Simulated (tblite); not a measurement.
# C2H7BOSi (SMILES B1OCC[SiH2]1) at GFN1-xTB

We compute a geometry optimisation of C2H7BOSi. 

The results are computed with tblite 0.8.0.

28 further runs of the same task are left out: 28 set aside as unsound or not needed.

### Step 1. The structure to begin with

C2H7BOSi: 12 atoms, total charge 0, spin state singlet. As SMILES, `B1OCC[SiH2]1`. The coordinates come from a GFN2-xTB relaxation. This is one conformer, not always the lowest. The run starts from this shape.

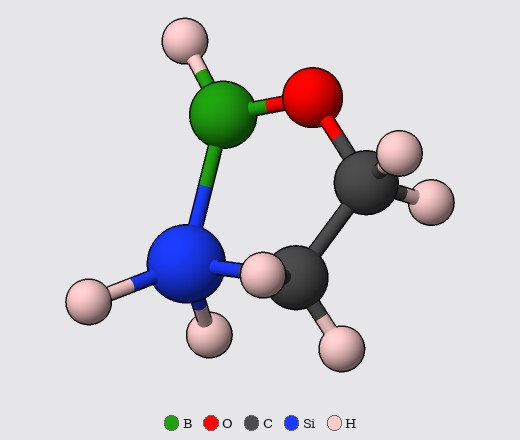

The structure, seen from a chosen angle (boron green, oxygen red, carbon dark grey, silicon blue, hydrogen pink).

### Step 2. A structure relaxation at GFN1-xTB

The input, molecule.xyz:

```xyz
12

B      0.402340     1.090820     1.176220
O     -0.634830     0.303480     1.435330
C     -0.975360    -0.728850     0.519950
C     -0.366130    -0.512570    -0.865110
Si     1.180820     0.593220    -0.564540
H      0.635110     1.899550     1.993010
H     -0.611660    -1.667730     0.954600
H     -2.069550    -0.774900     0.490110
H     -1.080770     0.013730    -1.498430
H     -0.167290    -1.471320    -1.336480
H      1.310710     1.521940    -1.696450
H      2.376620    -0.267360    -0.608210
```

The input, xtb_job.py:

```python
import json
import numpy as np
from tblite.interface import Calculator
from tblite.interface import symbols_to_numbers
from scipy.optimize import minimize

symbols = list(map(str, np.loadtxt("molecule.xyz", skiprows=2, usecols=0, dtype=str, ndmin=1)))
numbers = np.array(symbols_to_numbers(symbols))
positions = np.loadtxt("molecule.xyz", skiprows=2, usecols=(1, 2, 3), ndmin=2) / 0.5291772

calc = Calculator("GFN1-xTB", numbers, positions, charge=0, uhf=0)
calc.set("verbosity", 0)
calc.set("accuracy", 0.01)
last, frames, energies, grads = [None], [], [], []

def fun(x):
    calc.update(x.reshape(-1, 3))
    last[0] = calc.singlepoint(last[0])
    return float(last[0].get('energy')), last[0].get('gradient').ravel()

def show(x):
    e, g = fun(x)
    frames.append(x.reshape(-1, 3).tolist())
    energies.append(e)
    grads.append(g.reshape(-1, 3).tolist())
    print(f"{len(energies) - 1:4d} {e:16.9f} {np.abs(g).max():12.3e} {np.linalg.norm(g):12.3e}")

print("step      energy/Eh       max grad     grad norm")
show(positions.ravel())
opt = minimize(fun, positions.ravel(), jac=True, method="BFGS", callback=show, options={"gtol": 3e-05, "maxiter": 500})
print("converged:", opt.success, "-", opt.message)
fun(opt.x)
sp = last[0]
final = opt.x.reshape(-1, 3)
print("final geometry (angstrom)")
for s, p in zip(symbols, final * 0.529177210903):
    print(f"{s:<2} {p[0]:12.6f} {p[1]:12.6f} {p[2]:12.6f}")
print(f"total energy: {sp.get('energy'):.8f} Eh")
eps = np.atleast_2d(sp.get("orbital-energies")) * 27.211386
occ = np.atleast_2d(sp.get("orbital-occupations"))
filled = occ.sum(axis=0) if eps.shape[0] == 1 else occ[0]
homo = np.nonzero(filled > 0.5)[0].max()
print("  MO   occupation   energy/eV")
for i in range(max(0, homo - 4), min(eps.shape[1], homo + 5)):
    print(f"{i + 1:4d} {filled[i]:10.4f} {eps[0, i]:12.4f}")
mu = sp.get("dipole") * 2.541746
print(f"|mu|: {np.linalg.norm(mu):.4f} D, components " + " ".join(f"{c:.4f}" for c in mu))
q = sp.get("charges")
print("Charges:", " ".join(f"{s}{i + 1}={c:+.4f}" for i, (s, c) in enumerate(zip(symbols, q))))
out = {k: np.asarray(sp.get(k)).tolist() for k in ("energy", "gradient", "charges", "dipole", "orbital-energies", "orbital-occupations")}
out.update(symbols=symbols, positions=(positions * 0.529177210903).tolist(), final=final.tolist(), frames=frames, step_energies=energies, grads=grads, success=bool(opt.success))
json.dump(out, open("results.json", "w"))
```

Launch:

```
python xtb_job.py
```

What it wrote:

```text
step      energy/Eh       max grad     grad norm
   0    -15.969980300    2.132e-02    4.423e-02
   1    -15.971360418    1.020e-02    2.305e-02
   2    -15.972140353    8.178e-03    1.612e-02
   3    -15.972548530    7.124e-03    1.497e-02
   4    -15.972888341    5.300e-03    1.289e-02
   5    -15.973138193    4.019e-03    1.036e-02
   6    -15.973307786    4.132e-03    8.527e-03
   7    -15.973411439    2.813e-03    6.750e-03
   8    -15.973472253    2.030e-03    5.170e-03
   9    -15.973513294    1.586e-03    4.714e-03
  10    -15.973554177    1.742e-03    4.744e-03
  11    -15.973587529    1.519e-03    3.970e-03
  12    -15.973605800    8.959e-04    2.697e-03
  13    -15.973615853    7.574e-04    2.296e-03
  14    -15.973625845    8.695e-04    2.570e-03
  15    -15.973637272    9.846e-04    2.636e-03
  16    -15.973645636    7.713e-04    1.909e-03
  17    -15.973649767    7.949e-04    1.311e-03
  18    -15.973652639    7.131e-04    1.398e-03
  19    -15.973656955    6.800e-04    1.862e-03
  20    -15.973663133    7.851e-04    2.170e-03
  21    -15.973669120    6.805e-04    1.779e-03
  22    -15.973672666    4.310e-04    1.144e-03
  23    -15.973674609    4.593e-04    1.023e-03
  24    -15.973676515    4.316e-04    1.181e-03
  25    -15.973679011    4.200e-04    1.312e-03
  26    -15.973681772    5.374e-04    1.273e-03
  27    -15.973684520    4.815e-04    1.235e-03
  28    -15.973687428    5.841e-04    1.362e-03
  29    -15.973690881    7.455e-04    1.528e-03
  30    -15.973694722    6.448e-04    1.526e-03
  31    -15.973698375    4.933e-04    1.386e-03
  32    -15.973701682    5.769e-04    1.349e-03
  33    -15.973704965    5.674e-04    1.421e-03
  34    -15.973708317    4.983e-04    1.405e-03
  35    -15.973711402    5.563e-04    1.264e-03
  36    -15.973714122    5.462e-04    1.206e-03
  37    -15.973716874    5.682e-04    1.301e-03
  38    -15.973719959    4.927e-04    1.366e-03
  39    -15.973722902    4.399e-04    1.213e-03
  40    -15.973725089    3.807e-04    9.962e-04
  41    -15.973726776    3.891e-04    9.933e-04
  42    -15.973728763    5.766e-04    1.196e-03
  43    -15.973731873    6.865e-04    1.507e-03
  44    -15.973736603    6.477e-04    1.765e-03
  45    -15.973742240    7.644e-04    1.754e-03
  46    -15.973747194    7.429e-04    1.540e-03
  47    -15.973751282    6.199e-04    1.473e-03
  48    -15.973755492    6.270e-04    1.646e-03
  49    -15.973761491    9.374e-04    1.953e-03
  50    -15.973769311    9.331e-04    2.095e-03
  51    -15.973776538    6.999e-04    1.807e-03
  52    -15.973781208    6.446e-04    1.446e-03
  53    -15.973784706    5.873e-04    1.440e-03
  54    -15.973789249    9.586e-04    1.766e-03
  55    -15.973796188    1.180e-03    2.181e-03
  56    -15.973804794    1.053e-03    2.170e-03
  57    -15.973811557    5.958e-04    1.514e-03
  58    -15.973814827    3.921e-04    9.765e-04
  59    -15.973816364    3.239e-04    9.088e-04
  60    -15.973817940    3.682e-04    9.373e-04
  61    -15.973819655    4.250e-04    8.836e-04
  62    -15.973821040    3.542e-04    7.863e-04
  63    -15.973822091    3.348e-04    7.699e-04
  64    -15.973823173    3.185e-04    8.537e-04
  65    -15.973824527    3.739e-04    9.253e-04
  66    -15.973826139    2.846e-04    7.435e-04
  67    -15.973827291    1.896e-04    5.506e-04
  68    -15.973827857    1.669e-04    4.748e-04
  69    -15.973828282    2.111e-04    4.491e-04
  70    -15.973828644    1.751e-04    3.902e-04
  71    -15.973828935    1.787e-04    3.322e-04
  72    -15.973829174    1.208e-04    3.206e-04
  73    -15.973829382    1.174e-04    2.937e-04
  74    -15.973829537    1.221e-04    2.470e-04
  75    -15.973829630    7.924e-05    2.006e-04
  76    -15.973829697    6.713e-05    1.941e-04
  77    -15.973829772    8.555e-05    2.055e-04
  78    -15.973829854    7.518e-05    1.890e-04
  79    -15.973829911    4.689e-05    1.223e-04
  80    -15.973829930    3.060e-05    5.636e-05
  81    -15.973829934    1.439e-05    3.269e-05
converged: True - Optimization terminated successfully.
final geometry (angstrom)
B      0.490441     1.098668     1.212861
O     -0.573793     0.276651     1.448130
C     -1.025526    -0.705192     0.513002
C     -0.323269    -0.583550    -0.867428
Si     1.157943     0.616610    -0.603367
H      0.717100     1.838217     2.121037
H     -0.834442    -1.688971     0.959578
H     -2.110606    -0.578915     0.416072
H     -1.054483    -0.193660    -1.589645
H     -0.084828    -1.591415    -1.226505
H      1.213381     1.605270    -1.673481
H      2.428092    -0.093702    -0.710256
total energy: -15.97382993 Eh
  MO   occupation   energy/eV
  10     2.0000     -13.2471
  11     2.0000     -13.0878
  12     2.0000     -12.6707
  13     2.0000     -12.2401
  14     2.0000     -11.0839
  15     0.0000      -7.5344
  16     0.0000      -5.5150
  17     0.0000      -4.6213
  18     0.0000      -3.4696
|mu|: 1.7368 D, components -0.9013 -1.2153 -0.8526
Charges: B1=+0.3027 O2=-0.4265 C3=+0.2036 C4=-0.1920 Si5=+0.1716 H6=-0.0791 H7=+0.0301 H8=+0.0298 H9=+0.0520 H10=+0.0497 H11=-0.0705 H12=-0.0714
```

Wall time 3.3 s (1 thread of Intel Xeon at 2.50GHz (Skylake/Cascade Lake), shared host).

Steps, from the record of the run:

| step | energy from the first frame kept (eV) | largest force (eV/Å) |
| --- | --- | --- |
| 0 | 0.0000 | 1.4899 |
| 4 | -0.0791 | 0.3344 |
| 8 | -0.0950 | 0.1217 |
| 12 | -0.0987 | 0.0646 |
| 16 | -0.0997 | 0.0479 |
| 20 | -0.1002 | 0.0540 |
| 24 | -0.1006 | 0.0280 |
| 28 | -0.1009 | 0.0328 |
| 32 | -0.1013 | 0.0305 |
| 36 | -0.1016 | 0.0355 |
| 40 | -0.1019 | 0.0235 |
| 44 | -0.1022 | 0.0385 |
| 48 | -0.1027 | 0.0405 |
| 52 | -0.1034 | 0.0405 |
| 56 | -0.1041 | 0.0558 |
| 60 | -0.1044 | 0.0228 |
| 64 | -0.1046 | 0.0203 |
| 68 | -0.1047 | 0.0101 |
| 72 | -0.1047 | 0.0068 |
| 76 | -0.1047 | 0.0039 |
| 80 | -0.1048 | 0.0019 |
| 81 | -0.1048 | 0.0009 |

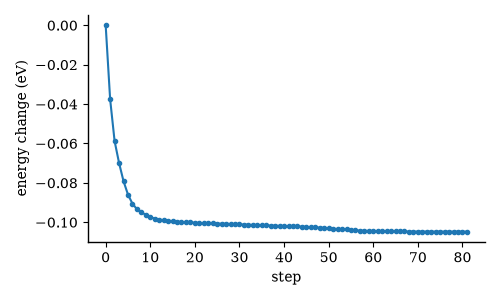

Energy along the run.

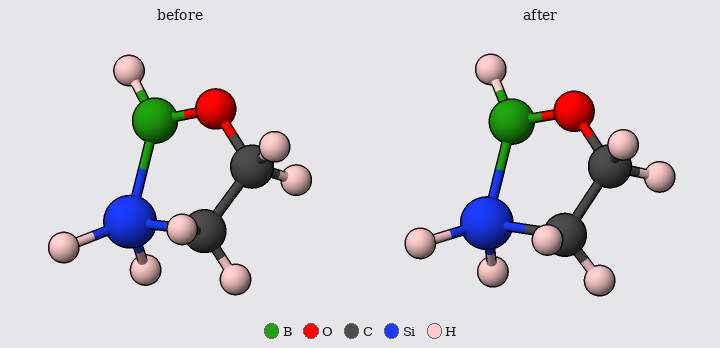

Before and after, at one scale.

After the run. Bond lengths: B1–O2 1.365 Å, O2–C3 1.429 Å, C3–C4 1.554 Å, B1–Si5 1.994 Å, C4–Si5 1.925 Å, B1–H6 1.193 Å, C3–H7 1.097 Å, C3–H8 1.097 Å, C4–H9 1.099 Å, C4–H10 1.096 Å, Si5–H11 1.458 Å, Si5–H12 1.459 Å. Some angles: B1–O2–C3 123.2°, O2–B1–Si5 105.8°, O2–C3–C4 112.6°, C3–C4–Si5 106.0°, B1–Si5–C4 91.0°, O2–B1–H6 113.0°, Si5–B1–H6 141.2°, O2–C3–H7 107.1°, O2–C3–H8 106.9°, C4–C3–H7 110.7°.

### Step 3. Results

At GFN1-xTB:

| quantity | value |
| --- | --- |
| total energy at the end | -15.97383 Eh |
| dipole moment | 1.74 D |
| HOMO energy | -11.08 eV |
| LUMO energy | -7.53 eV |
| HOMO–LUMO gap | 3.55 eV |

In words: At the final geometry: Bond lengths: B1–O2 1.365 Å, O2–C3 1.429 Å, C3–C4 1.554 Å, B1–Si5 1.994 Å, C4–Si5 1.925 Å, B1–H6 1.193 Å, C3–H7 1.097 Å, C3–H8 1.097 Å, C4–H9 1.099 Å, C4–H10 1.096 Å, Si5–H11 1.458 Å, Si5–H12 1.459 Å. Some angles: B1–O2–C3 123.2°, O2–B1–Si5 105.8°, O2–C3–C4 112.6°, C3–C4–Si5 106.0°, B1–Si5–C4 91.0°, O2–B1–H6 113.0°, Si5–B1–H6 141.2°, O2–C3–H7 107.1°, O2–C3–H8 106.9°, C4–C3–H7 110.7°. The optimisation took 81 steps and changed the energy by -0.105 eV. Mulliken charges run from -0.43 on O2 to +0.30 on B1.
